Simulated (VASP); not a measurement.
# Band-edge properties of PtBr2, part 2 of 3

The runs below take PtBr2 at its given cell and follow the band edges through several levels. The cell is generated by rule, not measured, and may not be a known phase.

VASP 6.6.1, plane waves and PAW; the level of theory is named at each step.

So far. Step 3 (Bands on a dense mesh): Of the bands kept, 3 cross the Fermi level on this path.

The structure was built from a prototype and need not be the compound's stable phase.

### 4. Bands with spin-orbit coupling

This step: PBE, spin-orbit coupling; plane waves and PAW (Pt, Br); invented cell (VASP 6.6.1).

Spin-orbit coupling can split and shift the band edges, more so for heavy elements, so the bands are solved again with spinors.

The input, INCAR:

```
SYSTEM = PtBr2
PREC = Accurate
ENCUT = 400
EDIFF = 1E-06
NELM = 100
ISMEAR = 0
SIGMA = 0.02
LREAL = .FALSE.
ALGO = Normal
GGA = PE
LNONCOLLINEAR = .TRUE.
MAGMOM = 0 0 0 0 0 0 0 0 0
NBANDS = 36
GGA_COMPAT = .FALSE.
LASPH = .TRUE.
LSORBIT = .TRUE.
LMAXMIX = 4
LORBIT = 11
LWAVE = .FALSE.
LCHARG = .FALSE.
KPAR = 4
ISIF = 2
```

The input, POSCAR:

```
PtBr2
1.0
    0.0000000000      3.2544100000      3.2544100000
    3.2544100000      0.0000000000      3.2544100000
    3.2544100000      3.2544100000      0.0000000000
Pt Br
1 2
Direct
    0.0000000000      0.0000000000      0.0000000000
    0.2500000000      0.2500000000      0.2500000000
    0.7500000000      0.7500000000      0.7500000000
```

The input, KPOINTS:

```
Automatic mesh
0
Gamma
8 8 8
0 0 0
```

The input, KPOINTS_OPT:

```
Line mode
16
Line-mode
Reciprocal
  0.00000000   0.00000000   0.00000000 GAMMA
  0.50000000   0.00000000   0.50000000 X

  0.50000000   0.00000000   0.50000000 X
  0.50000000   0.25000000   0.75000000 W

  0.50000000   0.25000000   0.75000000 W
  0.37500000   0.37500000   0.75000000 K

  0.37500000   0.37500000   0.75000000 K
  0.00000000   0.00000000   0.00000000 GAMMA

  0.00000000   0.00000000   0.00000000 GAMMA
  0.50000000   0.50000000   0.50000000 L

  0.50000000   0.50000000   0.50000000 L
  0.62500000   0.25000000   0.62500000 U

  0.62500000   0.25000000   0.62500000 U
  0.50000000   0.25000000   0.75000000 W

  0.50000000   0.25000000   0.75000000 W
  0.50000000   0.50000000   0.50000000 L

  0.50000000   0.50000000   0.50000000 L
  0.37500000   0.37500000   0.75000000 K

  0.62500000   0.25000000   0.62500000 U
  0.50000000   0.00000000   0.50000000 X
```

PAW data sets: Pt and Br (PBE family, release 64).

Launch:

```sh
$ mpirun -np 4 vasp_ncl
```

What it wrote:

```text
[... set-up lines as in an earlier step ...]
 entering main loop
       N       E                     dE             d eps       ncg     rms          rms(c)
DAV:   1     0.129400719339E+03    0.12940E+03   -0.92246E+03  2128   0.955E+02
DAV:   2    -0.215458487501E+00   -0.12962E+03   -0.12035E+03  2548   0.214E+02
DAV:   3    -0.855678937604E+01   -0.83413E+01   -0.80993E+01  2500   0.542E+01
DAV:   4    -0.865703582625E+01   -0.10025E+00   -0.10006E+00  2464   0.671E+00
DAV:   5    -0.865848721645E+01   -0.14514E-02   -0.14508E-02  2440   0.789E-01    0.157E+01
DAV:   6    -0.842062104135E+01    0.23787E+00   -0.10785E+00  2216   0.113E+01    0.102E+01
DAV:   7    -0.838636303331E+01    0.34258E-01   -0.22224E-01  2220   0.553E+00    0.523E+00
DAV:   8    -0.837984734783E+01    0.65157E-02   -0.14002E-02  2336   0.132E+00    0.113E+00
DAV:   9    -0.837977971934E+01    0.67628E-04   -0.13897E-03  2384   0.297E-01    0.213E-01
DAV:  10    -0.837984472769E+01   -0.65008E-04   -0.97167E-05  2320   0.759E-02    0.339E-02
DAV:  11    -0.837990676640E+01   -0.62039E-04   -0.45519E-05  2196   0.447E-02    0.219E-02
DAV:  12    -0.837990904266E+01   -0.22763E-05   -0.15273E-06  2196   0.779E-03    0.479E-03
DAV:  13    -0.837990993098E+01   -0.88832E-06   -0.51255E-07  1676   0.455E-03
   1 F= -.83799099E+01 E0= -.83799096E+01  d E =-.677978E-06  mag=    -0.0000     0.0000    -0.0000
 Start KPOINTS_OPT (optional k-point list driver)
k-point batch [1-29\160]
       N       E                     dE             ncg
DAV:   1     0.357190700990E+04   -0.92428E+04     2104
DAV:   2    -0.128869365881E+03   -0.37008E+04     2516
DAV:   3    -0.363094003743E+03   -0.23422E+03     2444
DAV:   4    -0.365975375684E+03   -0.28814E+01     2444
DAV:   5    -0.366026859882E+03   -0.51484E-01     2444
DAV:   6    -0.366028452519E+03   -0.15926E-02     2484
DAV:   7    -0.366028511348E+03   -0.58829E-04     2428
DAV:   8    -0.366028513677E+03   -0.23291E-05     1988
DAV:   9    -0.366028513824E+03   -0.14705E-06     1480
[...]
k-point batch [146-160\160]
       N       E                     dE             ncg
DAV:   1     0.100939271420E+05   -0.77530E+04     1104
DAV:   2     0.817512058432E+04   -0.19188E+04     1332
DAV:   3     0.806077901106E+04   -0.11434E+03     1304
DAV:   4     0.805946949581E+04   -0.13095E+01     1336
DAV:   5     0.805944484501E+04   -0.24651E-01     1324
DAV:   6     0.805944407936E+04   -0.76566E-03     1320
DAV:   7     0.805944405265E+04   -0.26710E-04     1336
DAV:   8     0.805944405160E+04   -0.10430E-05     1084
DAV:   9     0.805944405153E+04   -0.69448E-07      856
```

Run time: 68 s. Hardware: 4 MPI ranks of Intel Xeon 6975P-C (Granite Rapids), shared host; peak memory 1.4 GiB.

Parts of OUTCAR (step 4):

```text
The static configuration has the point symmetry O_h .

 Found     29 irreducible k-points:

   k-points           NKPTS =     29   k-points in BZ     NKDIM =     29   number of bands    NBANDS=     36

   NELECT =      24.0000    total number of electrons

 E-fermi :   4.7996

 k-point     1 :       0.0000    0.0000    0.0000
  band No.  band energies     occupation
    ...
     20       2.8991      1.00000
     21       4.7550      0.99919
     22       4.7550      0.99919
     23       4.7550      0.99919
     24       4.7550      0.99919
     25       5.1277      0.00000
     26       5.1277      0.00000
     27       5.3721      0.00000
     28       5.3721      0.00000
     29       8.5151      0.00000
    ...

 k-point     2 :       0.1250    0.0000    0.0000
  band No.  band energies     occupation
    ...
     20       2.9699      1.00000
     21       4.5376      1.00000
     22       4.5376      1.00000
     23       4.6629      1.00000
     24       4.6629      1.00000
     25       5.0254      0.00000
     26       5.0254      0.00000
     27       6.0938      0.00000
     28       6.0938      0.00000
     29       8.8595      0.00000
    ...

  Total        1.6530894      1.6530894      1.6530894      0.0000000      0.0000000     -0.0000000
  in kB       38.4202445     38.4202445     38.4202445      0.0000000      0.0000000     -0.0000000
  external PRESSURE =      38.4202445 kB  Pullay stress =       0.0000000 kB

 POSITION                                       TOTAL-FORCE (eV/Angst)
 -----------------------------------------------------------------------------------
      0.00000      0.00000      0.00000        -0.000000      0.000000     -0.000000
      1.62721      1.62721      1.62721        -0.000000      0.000000      0.000000
      4.88162      4.88162      4.88162         0.000000     -0.000000      0.000000
 -----------------------------------------------------------------------------------
    total drift:                                0.000000      0.000000      0.000000

  FREE ENERGIE OF THE ION-ELECTRON SYSTEM (eV)
  ---------------------------------------------------
  free  energy   TOTEN  =        -8.3799099310 eV

  energy  without entropy=       -8.3799092530  energy(sigma->0) =       -8.37990959

 Spin-Orbit-Coupling matrix elements
 Ion:    1  E_soc:     -0.9496296
 Ion:    2  E_soc:     -0.0481892
 Ion:    3  E_soc:     -0.0481892

 total charge
# of ion       s       p       d       tot
------------------------------------------
    1        0.424   0.315   8.080   8.818
    2        1.645   3.103   0.045   4.792
    3        1.645   3.103   0.045   4.792
--------------------------------------------------
tot          3.713   6.520   8.169  18.403

 magnetization (x)
# of ion       s       p       d       tot
------------------------------------------
    1        0.000   0.000   0.000   0.000
    2        0.000   0.000   0.000   0.000
    3        0.000   0.000   0.000   0.000
--------------------------------------------------
tot          0.000   0.000   0.000   0.000

 magnetization (y)
# of ion       s       p       d       tot
------------------------------------------
    1       -0.000   0.000  -0.000  -0.000
    2        0.000   0.000   0.000   0.000
    3        0.000   0.000   0.000   0.000
--------------------------------------------------
tot         -0.000   0.000  -0.000   0.000

 magnetization (z)
# of ion       s       p       d       tot
------------------------------------------
    1        0.000   0.000   0.000   0.000
    2        0.000   0.000   0.000   0.000
    3        0.000   0.000   0.000   0.000
--------------------------------------------------
tot          0.000   0.000   0.000   0.000

[... 7 parts as in an earlier step ...]

[... 5 further parts left out ...]
```

Numbers from this step:

- bands: 36
- irreducible k-points: 29
- free energy (TOTEN): -8.380 eV
- Fermi energy: 4.800 eV
- pressure: 3.842 GPa
- metallic: no
- least gap on mesh and path: 0.09530 eV
- least direct gap on mesh and path: 0.3078 eV
- valence top at k: 0, 0, 0
- conduction bottom at k: 0.275, 0.275, 0.55
- least direct gap at k: 0.2, 0, 0.2

The spin moment in the PAW sphere vanishes on all atoms.

On-site spin-orbit energy by atom:

```
atom  on-site spin-orbit energy (eV)
 Pt1                          -0.950
 Br2                          -0.048
 Br3                          -0.048
```

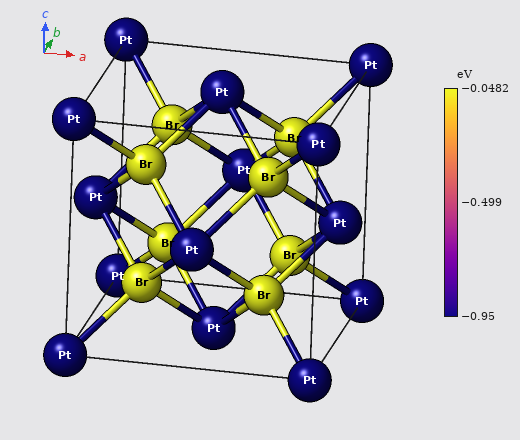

Atoms coloured by on-site spin-orbit energy. Some periodic images of atoms are drawn too.

The electronic bands at the labelled points (eV, zero at the valence-band top; v1 is the highest filled band, c1 the lowest empty one):

```
    point     v4     v3     v2     v1    c1    c2    c3    c4
        Γ   0.00   0.00   0.00   0.00  0.37  0.37  0.62  0.62
        X  -0.97  -0.97  -0.01  -0.01  0.51  0.51  2.26  2.26
        W  -1.16  -1.16  -1.12  -1.12  0.50  0.50  2.70  2.70
        K  -1.39  -1.39  -0.30  -0.30  0.19  0.19  2.61  2.61
        Γ   0.00   0.00   0.00   0.00  0.37  0.37  0.62  0.62
        L  -1.61  -1.61  -0.18  -0.18  0.36  0.36  3.42  3.42
        U  -1.39  -1.39  -0.30  -0.30  0.19  0.19  2.61  2.61
        W  -1.16  -1.16  -1.12  -1.12  0.50  0.50  2.70  2.70
        L  -1.61  -1.61  -0.18  -0.18  0.36  0.36  3.42  3.42
        K  -1.39  -1.39  -0.30  -0.30  0.19  0.19  2.61  2.61
jump to U  -1.39  -1.39  -0.30  -0.30  0.19  0.19  2.61  2.61
        X  -0.97  -0.97  -0.01  -0.01  0.51  0.51  2.26  2.26
```

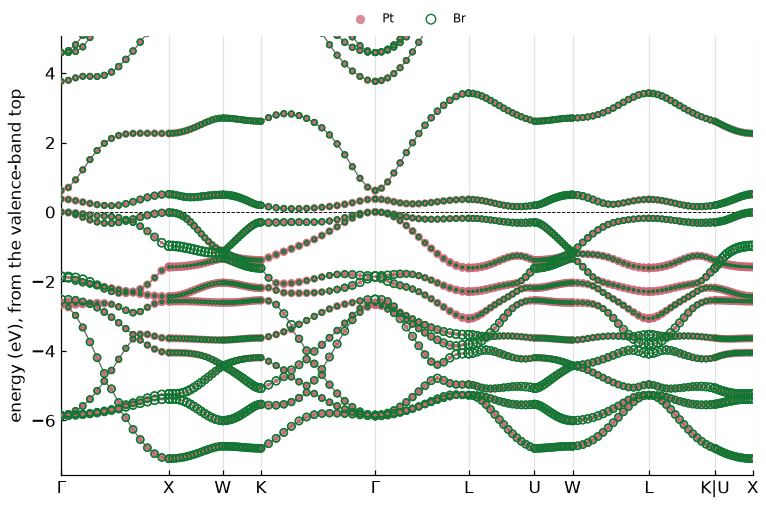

Electronic bands along the path; dots are coloured as in the legend, and their area grows with the weight.

### 5. Orbitals for bands with HSE06

This step: PBE; plane waves and PAW (Pt, Br); invented cell (VASP 6.6.1).

The hybrid starts from PBE orbitals, which saves many expensive cycles.

The input, INCAR:

```
SYSTEM = PtBr2
PREC = Accurate
ENCUT = 400
EDIFF = 1E-05
NELM = 100
ISMEAR = 0
SIGMA = 0.02
LREAL = .FALSE.
ALGO = Normal
GGA = PE
NBANDS = 18
LASPH = .TRUE.
LORBIT = 11
LWAVE = .TRUE.
LCHARG = .FALSE.
KPAR = 4
```

POSCAR is that of step 4.

The input, KPOINTS:

```
Automatic mesh
0
Gamma
4 4 4
0 0 0
```

Launch:

```sh
$ mpirun -np 4 vasp_std
```

What it wrote:

```text
[... set-up lines as in an earlier step ...]
 entering main loop
       N       E                     dE             d eps       ncg     rms          rms(c)
DAV:   1     0.125160313134E+03    0.12516E+03   -0.95083E+03   288   0.947E+02
DAV:   2    -0.172970184969E+01   -0.12689E+03   -0.12383E+03   370   0.209E+02
DAV:   3    -0.792864897487E+01   -0.61989E+01   -0.60327E+01   336   0.477E+01
DAV:   4    -0.798491743861E+01   -0.56268E-01   -0.56121E-01   322   0.503E+00
DAV:   5    -0.798549073606E+01   -0.57330E-03   -0.57328E-03   352   0.513E-01    0.145E+01
DAV:   6    -0.779558788412E+01    0.18990E+00   -0.13083E+00   298   0.101E+01    0.909E+00
DAV:   7    -0.775027692470E+01    0.45311E-01   -0.26227E-01   296   0.521E+00    0.476E+00
DAV:   8    -0.774574523207E+01    0.45317E-02   -0.17737E-02   320   0.111E+00    0.712E-01
DAV:   9    -0.774522912326E+01    0.51611E-03   -0.18420E-03   322   0.373E-01    0.150E-01
DAV:  10    -0.774532582235E+01   -0.96699E-04   -0.37162E-04   310   0.118E-01    0.429E-02
DAV:  11    -0.774533757841E+01   -0.11756E-04   -0.90900E-06   268   0.192E-02    0.438E-02
DAV:  12    -0.774533764750E+01   -0.69088E-07   -0.50584E-06   228   0.184E-02
   1 F= -.77453376E+01 E0= -.77432087E+01  d E =-.425789E-02
 writing wavefunctions
```

Elapsed: 3.2 s, on 4 MPI ranks; peak memory 0.62 GiB.

Parts of OUTCAR (step 5):

```text
   k-points           NKPTS =      8   k-points in BZ     NKDIM =      8   number of bands    NBANDS=     18

   NELECT =      24.0000    total number of electrons

 E-fermi :   4.7289

 k-point     1 :       0.0000    0.0000    0.0000
  band No.  band energies     occupation
    ...
      6       2.2658      2.00000
      7       2.2658      2.00000
      8       2.6638      2.00000
      9       2.6638      2.00000
     10       2.6638      2.00000
     11       4.8445      0.00000
     12       4.8445      0.00000
     13       4.8445      0.00000
     14       5.3994      0.00000
     15       9.1078      0.00000
    ...

  Total        1.5342660      1.5342660      1.5342660      0.0000000      0.0000000      0.0000000
  in kB       35.6586123     35.6586123     35.6586123      0.0000000      0.0000000      0.0000000
  external PRESSURE =      35.6586123 kB  Pullay stress =       0.0000000 kB

 POSITION                                       TOTAL-FORCE (eV/Angst)
 -----------------------------------------------------------------------------------
      0.00000      0.00000      0.00000         0.000000      0.000000     -0.000000
      1.62721      1.62721      1.62721        -0.000000     -0.000000     -0.000000
      4.88162      4.88162      4.88162         0.000000      0.000000      0.000000
 -----------------------------------------------------------------------------------
    total drift:                                0.000000     -0.000000     -0.000000

  FREE ENERGIE OF THE ION-ELECTRON SYSTEM (eV)
  ---------------------------------------------------
  free  energy   TOTEN  =        -7.7453376475 eV

  energy  without entropy=       -7.7410797601  energy(sigma->0) =       -7.74320870

[... 6 parts as in an earlier step ...]

[... 10 further parts left out ...]
```

The k-mesh is coarse for a metal.

Numbers from this step:

| Item | Value |
| --- | --- |
| SCF cycles | 12 |
| bands | 18 |
| irreducible k-points | 8 |
| free energy (TOTEN) | -7.745 eV |
| energy at zero smearing | -7.743 eV |
| Fermi energy | 4.729 eV |
| pressure | 3.566 GPa |
| metallic | yes |

The run ends at a pressure of 3.57 GPa.

[end of part 2 of 3]

[Lines on the potential files, build, host, timing and source positions are cut from VASP's logs without a mark.]

[Logs are printed without paths, hosts, clocks, repeated set-up lines and the standing remarks that a program may print on its own settings, such as how far it seeks lower states.]

[Hosts, paths, dates, database ids (printed as entryN), source tags and the programs' standing remarks are cut or masked in the printed files.]

[In band tables of VASP the shares of atoms and orbitals are scaled to a sum of 1 inside the atoms' spheres.]
